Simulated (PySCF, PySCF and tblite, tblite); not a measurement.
**C₄H₈Se: a scan of pseudorotation**

How do energy and shieldings of C₄H₈Se (`C1CC[Se]C1`) change along pseudorotation?

Computed with tblite 0.8.0 (tight binding) and PySCF 2.14.0 (DFT, with response routines of our own); each step states its level. Atoms count from 0 throughout.

### Step 1. The starting structure

13 atoms, charge 0, multiplicity 1; geometry from: force field or distance geometry start.

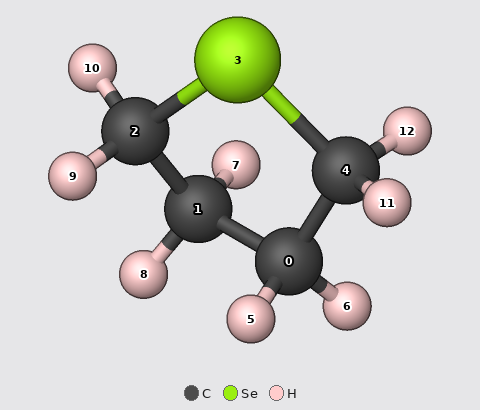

The starting geometry (carbon dark grey, selenium green, hydrogen pink), atoms numbered.

### Step 2. GFN2-xTB relaxation, start minimum

What the job is given:

```
{"job": {"xc": "GFN2-xTB", "basis": "xTB", "kind": "relax"}, "charge": 0, "multiplicity": 1}
C      0.762400    -0.548900     0.448600
C     -0.686000    -0.774900    -0.006600
C     -1.377000     0.563400    -0.039800
Se    -0.106700     1.904700    -0.663500
C      1.318900     0.605000    -0.357200
H      0.761000    -0.279700     1.526700
H      1.363400    -1.460700     0.298400
H     -0.676700    -1.229700    -1.007600
H     -1.195900    -1.471300     0.704800
H     -1.734700     0.847800     0.979200
H     -2.262600     0.526700    -0.729400
H      2.165300     1.080100     0.170800
H      1.664100     0.238000    -1.342100
```

Run with:

```sh
$ OMP_NUM_THREADS=1 python ens_run.py task.json out
```

The driver reads the study from task.json and runs its stages one after another.

Standard output:

```text
step      E/eV     max force
  0    -430.28304    1.514
  1    -430.34945    0.480
  2    -430.36027    0.245
  3    -430.36392    0.123
  4    -430.36576    0.097
  5    -430.36760    0.142
  6    -430.36935    0.135
  7    -430.37042    0.088
  8    -430.37113    0.076
  9    -430.37175    0.073
 10    -430.37245    0.091
 11    -430.37334    0.103
 12    -430.37458    0.157
 13    -430.37633    0.169
 14    -430.37834    0.112
 15    -430.37983    0.099
 16    -430.38058    0.079
 17    -430.38108    0.080
 18    -430.38154    0.069
 19    -430.38195    0.054
 20    -430.38229    0.049
 21    -430.38258    0.048
 22    -430.38282    0.042
 23    -430.38298    0.026
 24    -430.38305    0.016
 25    -430.38308    0.013
 26    -430.38309    0.013
 27    -430.38311    0.008
 28    -430.38311    0.006
 29    -430.38312    0.005
 30    -430.38312    0.005
 31    -430.38312    0.004
 32    -430.38312    0.003
```

Gain 0.100 eV; displacement 0.08 Å root mean square.

### Step 3. Relaxed scan, pseudorotation

What the job is given:

```
{"job": {"xc": "GFN2-xTB", "basis": "xTB", "coordinate": [["phase", [0, 1, 2, 3, 4], 1]], "kind": "drive"}, "charge": 0, "multiplicity": 1}
C      0.742895    -0.532294     0.481508
C     -0.669859    -0.787552    -0.031501
C     -1.404480     0.541624    -0.009092
Se    -0.106315     1.891577    -0.651851
C      1.341769     0.569767    -0.375034
H      0.696060    -0.209141     1.523638
H      1.357042    -1.432676     0.426488
H     -0.620289    -1.168128    -1.053946
H     -1.192332    -1.521094     0.584841
H     -1.696694     0.823414     1.004010
H     -2.281261     0.558604    -0.654696
H      2.188896     1.066782     0.095265
H      1.640182     0.199604    -1.357358
```

Standard output:

```text
point  coordinate     E/eV
  0    125.600     -430.35665
  1    143.600     -430.30294
  2    161.800     -430.25932
  3    179.900     -430.23786
  4    198.000     -430.23200
  5    216.100     -430.23788
  6    234.200     -430.25934
  7    252.400     -430.30297
  8    270.400     -430.35682
  9    288.000     -430.38310
 10    305.600     -430.35667
 11    323.600     -430.30295
 12    341.800     -430.25932
 13    359.900     -430.23786
 14    378.000     -430.23195
 15    396.100     -430.23787
 16    414.200     -430.25933
 17    432.400     -430.30298
 18    450.400     -430.35681
 19    468.000     -430.38310
```

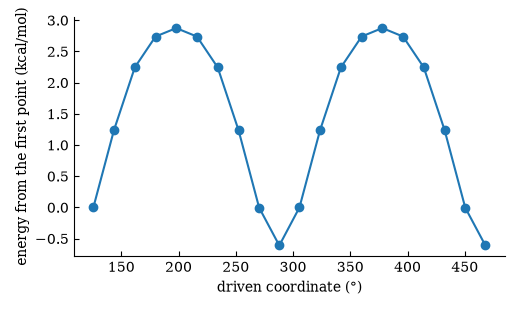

Energy along the scan.

### Step 4. Shieldings, coordinate held at 359.9: revPBE/pcSseg-1 in water

What the job is given:

```
{"job": {"kind": "nmr", "xc": "revPBE", "basis": "pcSseg-1", "solvent": "water", "every": 2, "pop": false}, "charge": 0, "multiplicity": 1}
C      0.747850    -0.729115     0.246076
C     -0.787604    -0.662556     0.357012
C     -1.308493     0.587194    -0.333536
Se    -0.035107     1.999216     0.155903
C      1.326192     0.620942    -0.186390
H      1.164856    -1.020194     1.210130
H      1.045964    -1.485016    -0.482827
H     -1.251583    -1.551272    -0.073418
H     -1.067034    -0.616897     1.411009
H     -2.310099     0.862219    -0.007778
H     -1.291962     0.492723    -1.421190
H      2.237704     0.880579     0.349442
H      1.529812     0.644452    -1.258666
```

Standard output:

```text
coarse grid: 47832 points
cycle   1  E = -2558.2075505814  dE = -6.930e-01  |g| = 9.050e-01  |ddm| = 3.396e+00
cycle   2  E = -2558.0931880705  dE =  1.144e-01  |g| = 9.786e-01  |ddm| = 1.157e+00
cycle   3  E = -2558.2500484097  dE = -1.569e-01  |g| = 3.264e-01  |ddm| = 1.054e+00
cycle   4  E = -2558.2782256351  dE = -2.818e-02  |g| = 5.555e-02  |ddm| = 3.545e-01
cycle   5  E = -2558.2788106822  dE = -5.850e-04  |g| = 2.156e-02  |ddm| = 5.265e-02
cycle   6  E = -2558.2789239830  dE = -1.133e-04  |g| = 2.565e-03  |ddm| = 1.854e-02
cycle   7  E = -2558.2789250536  dE = -1.071e-06  |g| = 9.430e-04  |ddm| = 2.974e-03
final grid: 100888 points
cycle   8  E = -2558.2789681901  dE =  1.349e-08  |g| = 1.314e-03  |ddm| = 3.503e-03
cycle   9  E = -2558.2789679664  dE =  2.237e-07  |g| = 1.849e-03  |ddm| = 3.234e-03
cycle  10  E = -2558.2789684612  dE = -4.948e-07  |g| = 1.282e-04  |ddm| = 1.727e-03
cycle  11  E = -2558.2789684653  dE = -4.068e-09  |g| = 3.445e-05  |ddm| = 1.486e-04
cycle  12  E = -2558.2789684656  dE = -3.297e-10  |g| = 5.258e-06  |ddm| = 3.915e-05
converged SCF energy = -2558.2789684656

GIAO shielding tensors (ppm)
atom      isotropic    diamagn.    paramagn.     s11        s22        s33       span
  0 C      151.144     245.833     -94.689    115.348    165.038    173.045     57.698
  1 C      145.323     246.101    -100.778    112.175    152.375    171.419     59.244
  2 C      140.416     247.037    -106.620    101.007    154.546    165.696     64.689
  3 Se    1498.528    2998.959   -1500.431   1090.294   1319.919   2085.371    995.078
  4 C      142.896     246.111    -103.215     96.591    160.282    171.814     75.223
  5 H       29.621      29.622      -0.001     24.056     27.903     36.904     12.848
  6 H       29.622      29.704      -0.082     23.873     27.582     37.411     13.538
  7 H       29.321      29.358      -0.038     23.775     26.926     37.261     13.486
  8 H       29.748      29.944      -0.196     24.597     27.844     36.803     12.206
  9 H       28.725      28.890      -0.164     22.963     26.247     36.967     14.005
 10 H       28.681      29.752      -1.070     21.789     26.981     37.274     15.484
 11 H       28.612      28.727      -0.115     22.772     26.518     36.546     13.774
 12 H       28.420      29.382      -0.962     20.787     27.314     37.160     16.373
```

It took 11 s on 1 thread of Arm Neoverse V2, shared host; peak memory 0.67 GiB.

This run: HOMO -4.91 eV, LUMO -0.57 eV; dipole 2.53 D.

### Step 5. Shieldings, coordinate held at 72.4: revPBE/pcSseg-1 in water

What the job is given:

```
{"job": {"kind": "nmr", "xc": "revPBE", "basis": "pcSseg-1", "solvent": "water", "every": 2, "pop": false}, "charge": 0, "multiplicity": 1}
C      0.733392    -0.620199     0.480073
C     -0.734304    -0.733143     0.063982
C     -1.342191     0.659558    -0.136784
Se     0.117978     1.995320    -0.136461
C      1.365581     0.490000    -0.337179
H      0.792682    -0.362890     1.540106
H      1.256431    -1.565577     0.326216
H     -0.791397    -1.283119    -0.878151
H     -1.300758    -1.289922     0.810710
H     -2.019129     0.936265     0.672130
H     -1.880531     0.741321    -1.080422
H      2.347194     0.788557     0.027772
H      1.429897     0.235187    -1.396567
```

Standard output:

```text
coarse grid: 47832 points
cycle   1  E = -2558.2104770033  dE = -6.950e-01  |g| = 9.034e-01  |ddm| = 3.400e+00
cycle   2  E = -2558.0983440579  dE =  1.121e-01  |g| = 9.726e-01  |ddm| = 1.155e+00
cycle   3  E = -2558.2529109402  dE = -1.546e-01  |g| = 3.238e-01  |ddm| = 1.049e+00
cycle   4  E = -2558.2806503867  dE = -2.774e-02  |g| = 5.429e-02  |ddm| = 3.530e-01
cycle   5  E = -2558.2812128560  dE = -5.625e-04  |g| = 2.115e-02  |ddm| = 5.146e-02
cycle   6  E = -2558.2813217264  dE = -1.089e-04  |g| = 2.527e-03  |ddm| = 1.784e-02
cycle   7  E = -2558.2813227571  dE = -1.031e-06  |g| = 9.380e-04  |ddm| = 2.920e-03
final grid: 100888 points
cycle   8  E = -2558.2813394438  dE =  3.665e-08  |g| = 1.310e-03  |ddm| = 3.327e-03
cycle   9  E = -2558.2813391636  dE =  2.802e-07  |g| = 1.885e-03  |ddm| = 3.145e-03
cycle  10  E = -2558.2813397179  dE = -5.543e-07  |g| = 1.668e-04  |ddm| = 1.725e-03
cycle  11  E = -2558.2813397249  dE = -7.048e-09  |g| = 2.979e-05  |ddm| = 1.761e-04
cycle  12  E = -2558.2813397251  dE = -2.433e-10  |g| = 6.033e-06  |ddm| = 3.740e-05
converged SCF energy = -2558.2813397251

GIAO shielding tensors (ppm)
atom      isotropic    diamagn.    paramagn.     s11        s22        s33       span
  0 C      141.692     246.421    -104.729    111.926    145.256    167.895     55.970
  1 C      149.838     246.405     -96.567    116.795    163.578    169.141     52.346
  2 C      147.452     245.263     -97.811     97.968    167.796    176.593     78.626
  3 Se    1504.470    2998.732   -1494.262   1064.709   1325.724   2122.977   1058.269
  4 C      142.152     247.036    -104.884    103.923    155.871    166.662     62.739
  5 H       29.872      30.179      -0.308     25.498     27.396     36.722     11.224
  6 H       29.296      29.285       0.011     23.868     26.566     37.455     13.588
  7 H       29.932      30.183      -0.251     24.270     27.892     37.634     13.364
  8 H       29.381      29.412      -0.031     24.135     27.261     36.746     12.611
  9 H       28.582      28.892      -0.310     22.223     26.737     36.786     14.563
 10 H       28.454      28.870      -0.416     21.482     27.054     36.826     15.344
 11 H       28.782      28.938      -0.155     23.012     26.253     37.082     14.070
 12 H       28.687      29.713      -1.026     22.218     26.534     37.310     15.092
```

It took 11 s on 1 thread of Arm Neoverse V2, shared host; peak memory 0.68 GiB.

This run: HOMO -4.85 eV, LUMO -0.55 eV; dipole 2.62 D.

### Step 6. Shieldings, coordinate held at 143.6: revPBE/pcSseg-1 in water

What the job is given:

```
{"job": {"kind": "nmr", "xc": "revPBE", "basis": "pcSseg-1", "solvent": "water", "every": 2, "pop": false}, "charge": 0, "multiplicity": 1}
C      0.746511    -0.607985     0.382482
C     -0.720728    -0.795843    -0.005234
C     -1.373801     0.572418    -0.025909
Se    -0.153261     1.665306    -1.111245
C      1.330705     0.628587    -0.309154
H      0.806780    -0.470011     1.464284
H      1.325376    -1.494972     0.125547
H     -0.782585    -1.237004    -1.002586
H     -1.225489    -1.461537     0.697158
H     -1.434853     1.012186     0.971081
H     -2.360025     0.569998    -0.487098
H      1.863444     1.274851     0.387945
H      2.005683     0.365671    -1.124413
```

Standard output:

```text
coarse grid: 47832 points
cycle   1  E = -2558.2103208977  dE = -6.942e-01  |g| = 9.038e-01  |ddm| = 3.400e+00
cycle   2  E = -2558.0977254699  dE =  1.126e-01  |g| = 9.739e-01  |ddm| = 1.157e+00
cycle   3  E = -2558.2528615533  dE = -1.551e-01  |g| = 3.239e-01  |ddm| = 1.051e+00
cycle   4  E = -2558.2806285071  dE = -2.777e-02  |g| = 5.438e-02  |ddm| = 3.533e-01
cycle   5  E = -2558.2811933255  dE = -5.648e-04  |g| = 2.120e-02  |ddm| = 5.159e-02
cycle   6  E = -2558.2813027174  dE = -1.094e-04  |g| = 2.532e-03  |ddm| = 1.788e-02
cycle   7  E = -2558.2813037488  dE = -1.031e-06  |g| = 9.453e-04  |ddm| = 2.929e-03
final grid: 100888 points
cycle   8  E = -2558.2813007476  dE =  3.960e-08  |g| = 1.336e-03  |ddm| = 3.429e-03
cycle   9  E = -2558.2813004309  dE =  3.168e-07  |g| = 1.943e-03  |ddm| = 3.246e-03
cycle  10  E = -2558.2813010349  dE = -6.041e-07  |g| = 1.921e-04  |ddm| = 1.790e-03
cycle  11  E = -2558.2813010442  dE = -9.282e-09  |g| = 3.107e-05  |ddm| = 1.992e-04
cycle  12  E = -2558.2813010445  dE = -2.719e-10  |g| = 5.572e-06  |ddm| = 3.962e-05
converged SCF energy = -2558.2813010445

GIAO shielding tensors (ppm)
atom      isotropic    diamagn.    paramagn.     s11        s22        s33       span
  0 C      149.842     246.443     -96.600    116.806    163.558    169.163     52.357
  1 C      141.660     246.460    -104.800    111.959    145.224    167.796     55.837
  2 C      142.132     247.040    -104.908    103.808    155.971    166.616     62.808
  3 Se    1503.483    2998.725   -1495.242   1064.473   1323.943   2122.034   1057.561
  4 C      147.277     245.271     -97.994     97.760    167.640    176.431     78.670
  5 H       29.941      30.217      -0.276     24.272     27.908     37.643     13.371
  6 H       29.388      29.431      -0.043     24.136     27.276     36.752     12.616
  7 H       29.875      30.191      -0.315     25.512     27.394     36.720     11.208
  8 H       29.296      29.304      -0.009     23.876     26.563     37.448     13.572
  9 H       28.691      29.722      -1.031     22.219     26.532     37.321     15.102
 10 H       28.787      28.943      -0.156     23.015     26.263     37.084     14.070
 11 H       28.445      28.862      -0.417     21.489     27.040     36.805     15.316
 12 H       28.572      28.883      -0.311     22.222     26.728     36.766     14.544
```

It took 11 s on 1 thread of Arm Neoverse V2, shared host; peak memory 0.68 GiB.

This run: HOMO -4.85 eV, LUMO -0.55 eV; dipole 2.63 D.

### Step 7. Shieldings, coordinate held at 216.1: revPBE/pcSseg-1 in water

What the job is given:

```
{"job": {"kind": "nmr", "xc": "revPBE", "basis": "pcSseg-1", "solvent": "water", "every": 2, "pop": false}, "charge": 0, "multiplicity": 1}
C      0.799577    -0.733901     0.107914
C     -0.734932    -0.739907     0.247540
C     -1.335594     0.586000    -0.226974
Se     0.004700     1.490148    -1.347138
C      1.298683     0.685403    -0.109054
H      1.275795    -1.170237     0.987331
H      1.081011    -1.336786    -0.757407
H     -1.145391    -1.563797    -0.336173
H     -1.022224    -0.899009     1.288462
H     -1.542483     1.254376     0.611062
H     -2.249768     0.453327    -0.803213
H      1.280163     1.273464     0.810944
H      2.296396     0.721066    -0.542720
```

Standard output:

```text
coarse grid: 47832 points
cycle   1  E = -2558.2076526769  dE = -6.930e-01  |g| = 9.048e-01  |ddm| = 3.396e+00
cycle   2  E = -2558.0934687366  dE =  1.142e-01  |g| = 9.781e-01  |ddm| = 1.156e+00
cycle   3  E = -2558.2501038798  dE = -1.566e-01  |g| = 3.264e-01  |ddm| = 1.053e+00
cycle   4  E = -2558.2782741241  dE = -2.817e-02  |g| = 5.554e-02  |ddm| = 3.545e-01
cycle   5  E = -2558.2788592248  dE = -5.851e-04  |g| = 2.155e-02  |ddm| = 5.264e-02
cycle   6  E = -2558.2789724512  dE = -1.132e-04  |g| = 2.561e-03  |ddm| = 1.853e-02
cycle   7  E = -2558.2789735195  dE = -1.068e-06  |g| = 9.395e-04  |ddm| = 2.965e-03
final grid: 100888 points
cycle   8  E = -2558.2789461955  dE =  4.692e-09  |g| = 1.313e-03  |ddm| = 3.513e-03
cycle   9  E = -2558.2789459830  dE =  2.124e-07  |g| = 1.839e-03  |ddm| = 3.245e-03
cycle  10  E = -2558.2789464638  dE = -4.808e-07  |g| = 1.293e-04  |ddm| = 1.718e-03
cycle  11  E = -2558.2789464679  dE = -4.064e-09  |g| = 3.872e-05  |ddm| = 1.539e-04
cycle  12  E = -2558.2789464683  dE = -4.134e-10  |g| = 5.100e-06  |ddm| = 4.170e-05
converged SCF energy = -2558.2789464683

GIAO shielding tensors (ppm)
atom      isotropic    diamagn.    paramagn.     s11        s22        s33       span
  0 C      145.338     246.088    -100.750    112.216    152.423    171.374     59.157
  1 C      151.162     245.834     -94.673    115.315    165.056    173.113     57.798
  2 C      142.956     246.107    -103.151     96.724    160.309    171.834     75.110
  3 Se    1498.959    2998.958   -1499.999   1091.025   1320.095   2085.756    994.731
  4 C      140.444     247.008    -106.565    100.966    154.653    165.712     64.746
  5 H       29.320      29.356      -0.037     23.779     26.920     37.259     13.481
  6 H       29.744      29.927      -0.183     24.597     27.835     36.801     12.203
  7 H       29.622      29.618       0.003     24.049     27.907     36.908     12.859
  8 H       29.622      29.713      -0.091     23.866     27.588     37.412     13.546
  9 H       28.421      29.386      -0.964     20.787     27.315     37.163     16.376
 10 H       28.614      28.725      -0.111     22.774     26.518     36.551     13.776
 11 H       28.673      29.743      -1.070     21.770     26.978     37.272     15.502
 12 H       28.729      28.883      -0.155     22.958     26.253     36.975     14.017
```

Run time: 11 s. Hardware: 1 thread of Arm Neoverse V2, shared host; peak memory 0.68 GiB.

Key values: HOMO -4.90 eV, LUMO -0.57 eV; dipole 2.53 D.

### Step 8. Shieldings, coordinate held at 288: revPBE/pcSseg-1 in water

What the job is given:

```
{"job": {"kind": "nmr", "xc": "revPBE", "basis": "pcSseg-1", "solvent": "water", "every": 2, "pop": false}, "charge": 0, "multiplicity": 1}
C      0.720773    -0.740695    -0.033947
C     -0.706960    -0.583175     0.477408
C     -1.375634     0.481129    -0.375612
Se    -0.018988     1.897734    -0.642882
C      1.365840     0.634119    -0.005169
H      1.290450    -1.439497     0.580831
H      0.697028    -1.119807    -1.057874
H     -1.259653    -1.522489     0.416215
H     -0.685211    -0.263386     1.521451
H     -2.254649     0.918478     0.095118
H     -1.646514     0.097368    -1.360619
H      1.638726     0.930448     1.009014
H      2.239894     0.712316    -0.649972
```

Standard output:

```text
coarse grid: 47832 points
cycle   1  E = -2558.2140034735  dE = -6.934e-01  |g| = 9.013e-01  |ddm| = 3.376e+00
cycle   2  E = -2558.1038651882  dE =  1.101e-01  |g| = 9.666e-01  |ddm| = 1.140e+00
cycle   3  E = -2558.2562800524  dE = -1.524e-01  |g| = 3.218e-01  |ddm| = 1.039e+00
cycle   4  E = -2558.2836577245  dE = -2.738e-02  |g| = 5.382e-02  |ddm| = 3.528e-01
cycle   5  E = -2558.2842161066  dE = -5.584e-04  |g| = 2.088e-02  |ddm| = 5.105e-02
cycle   6  E = -2558.2843218654  dE = -1.058e-04  |g| = 2.500e-03  |ddm| = 1.722e-02
cycle   7  E = -2558.2843228597  dE = -9.944e-07  |g| = 9.222e-04  |ddm| = 2.869e-03
final grid: 100888 points
cycle   8  E = -2558.2843278228  dE =  8.615e-09  |g| = 1.285e-03  |ddm| = 3.335e-03
cycle   9  E = -2558.2843276279  dE =  1.949e-07  |g| = 1.796e-03  |ddm| = 3.092e-03
cycle  10  E = -2558.2843280763  dE = -4.484e-07  |g| = 9.780e-05  |ddm| = 1.643e-03
cycle  11  E = -2558.2843280786  dE = -2.242e-09  |g| = 3.042e-05  |ddm| = 1.114e-04
cycle  12  E = -2558.2843280788  dE = -2.483e-10  |g| = 5.066e-06  |ddm| = 3.227e-05
converged SCF energy = -2558.2843280788

GIAO shielding tensors (ppm)
atom      isotropic    diamagn.    paramagn.     s11        s22        s33       span
  0 C      144.707     246.993    -102.286    118.115    152.985    163.023     44.908
  1 C      144.673     246.999    -102.326    118.078    153.065    162.877     44.799
  2 C      144.570     246.272    -101.702    102.826    160.642    170.242     67.415
  3 Se    1547.392    2998.515   -1451.124   1084.091   1405.611   2152.473   1068.382
  4 C      144.512     246.277    -101.765    102.867    160.454    170.215     67.348
  5 H       29.315      29.377      -0.062     24.071     26.681     37.195     13.124
  6 H       30.134      30.412      -0.278     25.610     27.468     37.323     11.713
  7 H       29.309      29.371      -0.062     24.077     26.666     37.185     13.108
  8 H       30.132      30.418      -0.286     25.617     27.463     37.317     11.700
  9 H       28.648      28.841      -0.194     22.671     26.524     36.748     14.077
 10 H       28.601      29.437      -0.836     21.963     26.579     37.262     15.299
 11 H       28.605      29.441      -0.836     21.983     26.576     37.256     15.273
 12 H       28.644      28.836      -0.192     22.677     26.516     36.740     14.063
```

It took 11 s on 1 thread of Arm Neoverse V2, shared host; peak memory 0.68 GiB.

Key values: HOMO -4.83 eV, LUMO -0.47 eV; dipole 2.75 D.

(Part 1 of 3 ends here.)
